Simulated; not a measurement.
# C6H6S: harmonic frequencies at the relaxed geometry

At which frequencies does C6H6S vibrate? Aim: harmonic frequencies at the relaxed geometry, for C6H6S, run from a script. SMILES: Sc1ccccc1.

Computed with an electronic-structure code through its Python package. Level of theory: CAM-B3LYP/6-31G*.

### 1 The system

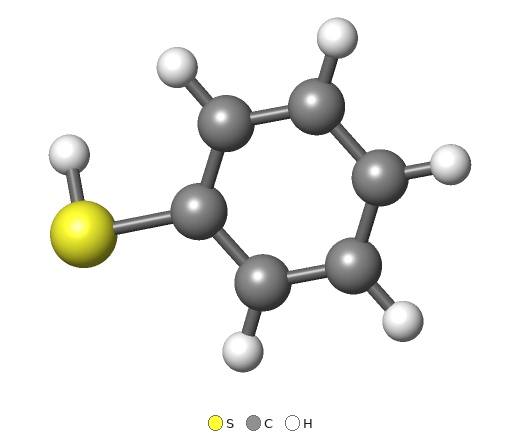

The starting structure, viewed from a chosen angle; sulfur yellow, carbon grey, hydrogen white.

No structure file is read: the coordinates are typed or built in the script.

### 2 Script

File run_freq.py:

```python
import itertools

import dft as az
from ase.data import atomic_numbers, covalent_radii
import numpy as np

geometry_ang = [
    ("S", [2.7715, -0.2774, -0.7086]),
    ("C", [1.0432, -0.1399, -0.3088]),
    ("C", [0.2075, -1.2512, -0.4495]),
    ("C", [-1.1518, -1.1527, -0.1445]),
    ("C", [-1.6814, 0.0585, 0.298]),
    ("C", [-0.8536, 1.172, 0.4334]),
    ("C", [0.5061, 1.0742, 0.1288]),
    ("H", [3.2196, 0.5309, 0.2627]),
    ("H", [0.6072, -2.2012, -0.7965]),
    ("H", [-1.7964, -2.021, -0.2544]),
    ("H", [-2.7398, 0.1352, 0.5339]),
    ("H", [-1.2672, 2.1181, 0.7732]),
    ("H", [1.1351, 1.9546, 0.2321]),
]
system = az.Crystal.molecule()
for symbol, xyz in geometry_ang:
    system = system.atom(symbol, xyz)

job = system.calculation().basis(gaussian="6-31G*").functional("cam_b3lyp")
symbols = [site.symbol for site in system.cartesian_sites]
start = np.array([site.position_ang for site in system.cartesian_sites], dtype=float)
report = job.relax(force_tolerance=0.003).run(threads=1).report
end = np.array(report["positions_ang"])

radius = [covalent_radii[atomic_numbers[s]] for s in symbols]
span = lambda where, i, j: np.linalg.norm(where[i] - where[j])
bonded = [(i, j) for i, j in itertools.combinations(range(len(symbols)), 2) if min(span(start, i, j), span(end, i, j)) < 1.2 * (radius[i] + radius[j])]
print("pair        before    after (A)")
for i, j in bonded:
    print(f"{symbols[i]}{i}-{symbols[j]}{j}".ljust(10), f"{span(start, i, j):8.4f} {span(end, i, j):8.4f}")

minimum = az.Crystal.molecule()
for symbol, place in zip(symbols, end):
    minimum = minimum.atom(symbol, place.tolist())
vibrating = (
    minimum.calculation()
    .basis(gaussian="6-31G*")
    .functional("cam_b3lyp")
    .phonons(temperatures=(298.15, 498.15, 100))
)
vib = vibrating.run(threads=1).report["vibrations"]
sums = vib["harmonic_sums"]
modes = [m["omega_inv_cm"] for m in sums["modes_at_gamma"] if m["rigid_motion"] == "no"]
for number, w in enumerate(modes, start=1):
    print(f"mode {number:2d} {w:9.1f} 1/cm {w / 8065.544 * 1000:8.2f} meV")
print("imaginary modes:", sum(w < 0 for w in modes), " zero-point energy:", round(sums["zero_point_energy_ev"], 4), "eV")
print("T (K)   F_vib (eV)   S_vib (meV/K)   C_vib (meV/K)")
for row in zip(sums["temperatures_k"], sums["vibrational_free_energy_ev"], vib["entropy_ev_per_k"], vib["heat_capacity_ev_per_k"]):
    print(f"{row[0]:6.1f} {row[1]:11.4f} {1000 * row[2]:13.4f} {1000 * row[3]:15.4f}")
```

### 3 The input behind the calls

The package turns the script's settings into the engine's input (first run):

```yaml
crystal:
  periodic: [false, false, false]
  atoms:
    - { symbol: S, position_ang: [2.7715, -0.2774, -0.7086] }
    - { symbol: C, position_ang: [1.0432, -0.1399, -0.3088] }
    - { symbol: C, position_ang: [0.2075, -1.2512, -0.4495] }
    - { symbol: C, position_ang: [-1.1518, -1.1527, -0.1445] }
    - { symbol: C, position_ang: [-1.6814, 0.0585, 0.298] }
    - { symbol: C, position_ang: [-0.8536, 1.172, 0.4334] }
    - { symbol: C, position_ang: [0.5061, 1.0742, 0.1288] }
    - { symbol: H, position_ang: [3.2196, 0.5309, 0.2627] }
    - { symbol: H, position_ang: [0.6072, -2.2012, -0.7965] }
    - { symbol: H, position_ang: [-1.7964, -2.021, -0.2544] }
    - { symbol: H, position_ang: [-2.7398, 0.1352, 0.5339] }
    - { symbol: H, position_ang: [-1.2672, 2.1181, 0.7732] }
    - { symbol: H, position_ang: [1.1351, 1.9546, 0.2321] }
basis:
  gaussian:
    orbitals: "6-31G*"
hamiltonian:
  xc: cam_b3lyp
relax:
  f_tol: 0.003
```

### 4 Launch

Run with:

```sh
$ python run_freq.py
```

Output:

```text
pair        before    after (A)
S0-C1        1.7793   1.7793
S0-H7        1.3407   1.3433
C1-C2        1.3976   1.3951
C1-C6        1.3979   1.3939
C2-C3        1.3966   1.3884
C2-H8        1.0875   1.0859
C3-C4        1.3940   1.3906
C3-H9        1.0870   1.0857
C4-C5        1.3941   1.3895
C4-H10       1.0871   1.0851
C5-C6        1.3968   1.3898
C5-H11       1.0870   1.0857
C6-H12       1.0869   1.0859
mode  1      88.5 1/cm    10.98 meV
mode  2     190.2 1/cm    23.58 meV
mode  3     280.7 1/cm    34.81 meV
mode  4     419.3 1/cm    51.99 meV
mode  5     419.6 1/cm    52.02 meV
mode  6     489.0 1/cm    60.63 meV
mode  7     637.9 1/cm    79.09 meV
mode  8     715.7 1/cm    88.74 meV
mode  9     719.8 1/cm    89.25 meV
mode 10     766.1 1/cm    94.98 meV
mode 11     863.6 1/cm   107.07 meV
mode 12     925.4 1/cm   114.74 meV
mode 13     951.9 1/cm   118.02 meV
mode 14     988.7 1/cm   122.58 meV
mode 15    1017.5 1/cm   126.16 meV
mode 16    1027.1 1/cm   127.34 meV
mode 17    1071.2 1/cm   132.82 meV
mode 18    1129.1 1/cm   139.99 meV
mode 19    1147.4 1/cm   142.26 meV
mode 20    1198.2 1/cm   148.56 meV
mode 21    1228.1 1/cm   152.27 meV
mode 22    1336.3 1/cm   165.68 meV
mode 23    1375.2 1/cm   170.50 meV
mode 24    1513.1 1/cm   187.61 meV
mode 25    1552.4 1/cm   192.47 meV
mode 26    1675.8 1/cm   207.78 meV
mode 27    1690.0 1/cm   209.54 meV
mode 28    2753.3 1/cm   341.37 meV
mode 29    3210.1 1/cm   398.00 meV
mode 30    3214.2 1/cm   398.51 meV
mode 31    3223.8 1/cm   399.70 meV
mode 32    3229.8 1/cm   400.44 meV
mode 33    3241.4 1/cm   401.88 meV
imaginary modes: 0  zero-point energy: 2.7457 eV
T (K)   F_vib (eV)   S_vib (meV/K)   C_vib (meV/K)
 298.1      2.6823        0.5255          0.7418
 398.1      2.6169        0.7841          1.0557
 498.1      2.5252        1.0504          1.3221
```

Wall time 7.5 min (1 thread of Intel Xeon 6975P-C (Granite Rapids), shared host); peak memory 0.46 GiB.

### 5 What changed from run to run

The engine's inputs for the other runs:

Run 2, against run 1:

```diff
@@ -4,13 +4,13 @@
-    - { symbol: S, position_ang: [2.7715, -0.2774, -0.7086] }
-    - { symbol: C, position_ang: [1.0432, -0.1399, -0.3088] }
-    - { symbol: C, position_ang: [0.2075, -1.2512, -0.4495] }
-    - { symbol: C, position_ang: [-1.1518, -1.1527, -0.1445] }
-    - { symbol: C, position_ang: [-1.6814, 0.0585, 0.298] }
-    - { symbol: C, position_ang: [-0.8536, 1.172, 0.4334] }
-    - { symbol: C, position_ang: [0.5061, 1.0742, 0.1288] }
-    - { symbol: H, position_ang: [3.2196, 0.5309, 0.2627] }
-    - { symbol: H, position_ang: [0.6072, -2.2012, -0.7965] }
-    - { symbol: H, position_ang: [-1.7964, -2.021, -0.2544] }
-    - { symbol: H, position_ang: [-2.7398, 0.1352, 0.5339] }
-    - { symbol: H, position_ang: [-1.2672, 2.1181, 0.7732] }
-    - { symbol: H, position_ang: [1.1351, 1.9546, 0.2321] }
+    - { symbol: S, position_ang: [2.7872420129362587, -0.4251608975536068, -0.506660927523156] }
+    - { symbol: C, position_ang: [1.0511533303020835, -0.18588498208127693, -0.19874641101550222] }
+    - { symbol: C, position_ang: [0.19952950961860355, -1.2715817793213706, -0.4044923730711614] }
+    - { symbol: C, position_ang: [-1.164008097935734, -1.1389532519254524, -0.17905782580771967] }
+    - { symbol: C, position_ang: [-1.69312451068617, 0.07251128843885002, 0.25240767558610666] }
+    - { symbol: C, position_ang: [-0.8437491387810613, 1.153026468347558, 0.45694862728523816] }
+    - { symbol: C, position_ang: [0.5224094993564657, 1.029105144913477, 0.23375312165271442] }
+    - { symbol: H, position_ang: [3.1809853851573062, 0.8194113791293257, -0.18959790749017322] }
+    - { symbol: H, position_ang: [0.6042668579586756, -2.221226995917747, -0.7413235221998696] }
+    - { symbol: H, position_ang: [-1.8165117406486955, -1.9911000338162792, -0.34262879997898615] }
+    - { symbol: H, position_ang: [-2.7592032937042976, 0.17325039225821, 0.4277611710064586] }
+    - { symbol: H, position_ang: [-1.2432604915774879, 2.1047764908026934, 0.7936909350788109] }
+    - { symbol: H, position_ang: [1.174270678004052, 1.8819267767256205, 0.39774623647723956] }
@@ -22,2 +22,5 @@
-relax:
-  f_tol: 0.003
+phonons:
+  temperatures:
+    t_min: 298.15
+    t_max: 498.15
+    t_step: 100.0
```

### 6 The engine's runs

From the records of these 2 runs:

```tsv
run	kind of run	energy from run 2 (eV)	SCF cycles in all	CPU time (s)
1	relaxation	0.0000	186	130
2	phonons	0.0000	484	320
```

### 7 Path of the relaxation of run 1

Relaxation path:

| step | energy from step 1 (eV) | largest force component (eV/Å) |
| --- | --- | --- |
| 1 | 0.0000 | 0.4160 |
| 2 | -0.0109 | 0.1233 |
| 3 | -0.0133 | 0.0511 |
| 4 | -0.0140 | 0.0397 |
| 5 | -0.0146 | 0.2010 |
| 6 | -0.0160 | 0.0993 |
| 7 | -0.0174 | 0.0486 |
| 8 | -0.0190 | 0.0158 |
| 9 | -0.0029 | 0.8855 |
| 10 | -0.0195 | 0.0255 |
| 11 | -0.0188 | 0.2583 |
| 12 | -0.0156 | 0.1887 |
| 13 | -0.0199 | 0.0100 |
| 14 | -0.0203 | 0.0042 |
| 15 | -0.0200 | 0.1769 |
| 16 | -0.0202 | 0.0694 |
| 17 | -0.0204 | 0.0167 |
| 18 | -0.0206 | 0.0184 |
| 19 | -0.0205 | 0.0609 |
| 20 | -0.0206 | 0.0128 |
| 21 | -0.0207 | 0.0183 |
| 22 | -0.0207 | 0.0126 |
| 23 | -0.0207 | 0.0035 |
| 24 | -0.0207 | 0.0017 |

Step 1 is the start. Steps 9, 11, 12, 15, 16, 19 were tried and not accepted.

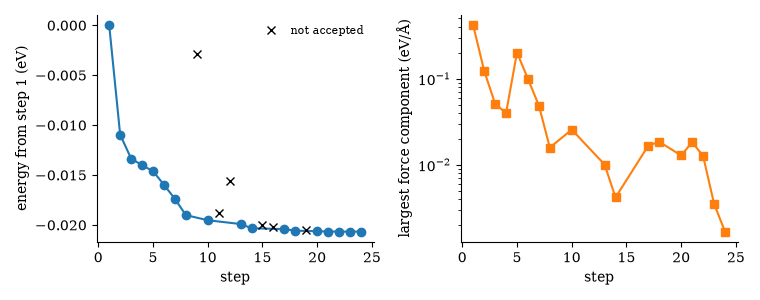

Energy and largest force along the relaxation.

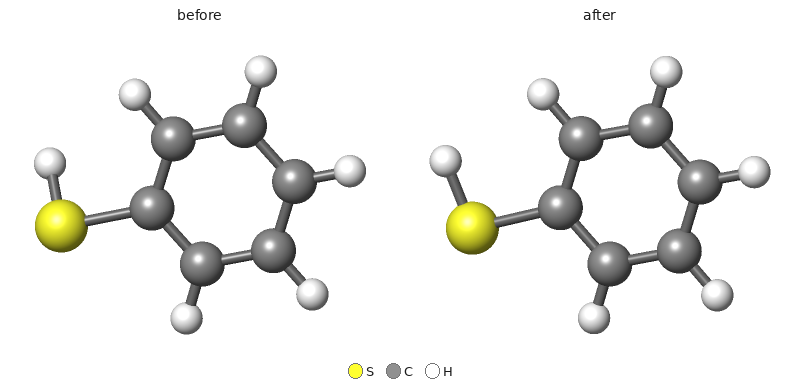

The structure before (left) and after (right) the relaxation, drawn at the same scale.

Before: Bond lengths: S1–C2 1.779 Å, C2–C3 1.398 Å, C3–C4 1.397 Å, C4–C5 1.394 Å, C5–C6 1.394 Å, C2–C7 1.398 Å, C6–C7 1.397 Å, S1–H8 1.341 Å, C3–H9 1.088 Å, C4–H10 1.087 Å, C5–H11 1.087 Å, C6–H12 1.087 Å, C7–H13 1.087 Å. Angles (14 of 19 angles, heavy atoms first): S1–C2–C3 119.8°, S1–C2–C7 120.7°, C3–C2–C7 119.5°, C2–C3–C4 120.3°, C3–C4–C5 120.0°, C4–C5–C6 119.9°, C5–C6–C7 120.1°, C2–C7–C6 120.2°, C2–S1–H8 96.6°, C2–C3–H9 120.5°, C4–C3–H9 119.3°, C3–C4–H10 119.9°, C5–C4–H10 120.1°, C4–C5–H11 120.0°.

After: Bond lengths: S1–C2 1.779 Å, C2–C3 1.395 Å, C3–C4 1.388 Å, C4–C5 1.391 Å, C5–C6 1.390 Å, C2–C7 1.394 Å, C6–C7 1.390 Å, S1–H8 1.343 Å, C3–H9 1.086 Å, C4–H10 1.086 Å, C5–H11 1.085 Å, C6–H12 1.086 Å, C7–H13 1.086 Å. Angles (14 of 19 angles, heavy atoms first): S1–C2–C3 117.7°, S1–C2–C7 122.8°, C3–C2–C7 119.5°, C2–C3–C4 120.1°, C3–C4–C5 120.5°, C4–C5–C6 119.4°, C5–C6–C7 120.5°, C2–C7–C6 120.0°, C2–S1–H8 96.9°, C2–C3–H9 119.9°, C4–C3–H9 120.0°, C3–C4–H10 119.4°, C5–C4–H10 120.1°, C4–C5–H11 120.3°.

### 8 Vibrations

Frequencies (cm⁻¹; negative: imaginary): 89, 190, 281, 419, 420, 489, 638, 716, 720, 766, 864, 925, 952, 989, 1018, 1027, 1071, 1129, 1147, 1198, 1228, 1336, 1375, 1513, 1552, 1676, 1690, 2753, 3210, 3214, 3224, 3230, 3241.

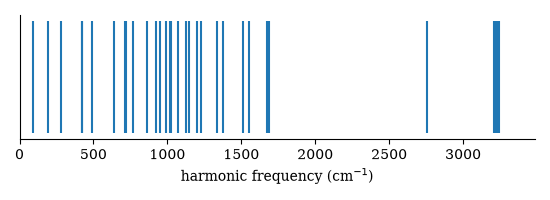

The harmonic frequencies as lines of equal height (no intensities).

### 9 What came out

```
                             quantity        value
                        runs compared            2
     moves of the relaxation of run 1           17
               energy gained in run 1     0.021 eV
last largest force component of run 1  0.0017 eV/Å
                    highest frequency    3241 cm⁻¹
                      imaginary modes            0
                    zero-point energy     2.746 eV
```

**Reading.** Run 1: The relaxation took 17 moves; the largest shift is 0.538 Å, of atom 8 (H). All frequencies are real, so the geometry is a minimum. The values are harmonic; measured fundamentals also hold anharmonic shifts, mostly downward for stretches. The frequencies are harmonic and unscaled, in a modest basis.
